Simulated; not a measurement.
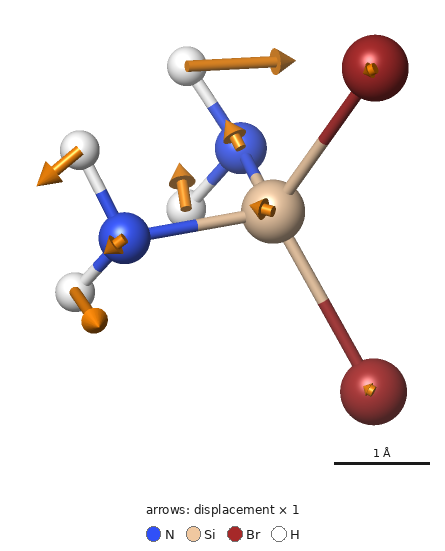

A relaxation of SiN2H4Br2 (coarse preliminary run). The starting structure is drawn; orange arrows show the displacements, at their true length. The two geometries are superimposed by the best rigid fit.

The picture is a ball-and-stick view, seen at a tilt.

The start comes from a force field.

These are results of RKS PBE-D4/def2-SVP, not measurements. (force threshold 0.03 eV/Å; at most 200 steps)

Question: Atoms of which element are displaced furthest, and by how much?

Answer: Hydrogen: up to 1.27 Å, against 0.37 Å for nitrogen.

Question: Describe the change and its energy.

Answer: Over 15 accepted moves (17 points after the start) the energy falls by 34.6 kcal/mol. The largest force component goes from 5.4 to 0.02 eV/Å. The line search rejected the trial steps at points 8, 15 of the run, counted from 0. The largest moves after the best rigid fit, 1.27 Å, are those of H atoms. By element the largest moves are H 1.27 Å, N 0.37 Å, Si 0.29 Å, Br 0.16 Å. Among the contacts that change: N–Si 1.613 → 1.719 Å, Br–Si 2.187 → 2.257 Å, H–N 0.965 → 1.023 Å, N–Si 1.678 → 1.718 Å. Among the angles between lasting bonds that change: Si–N–H 107.2° → 118.1°, N–Si–N 99.0° → 108.1°, Br–Si–Br 114.7° → 106.1°.

The run behind this (9 atoms in its input) took 33 s on 4 threads of Arm Neoverse V1. Command: `dft run in.yaml --threads 4 --pin off --events-out ev --progress --plain --max-ram 11315MiB`. The host was shared, so the time is rough. The program was a development build.
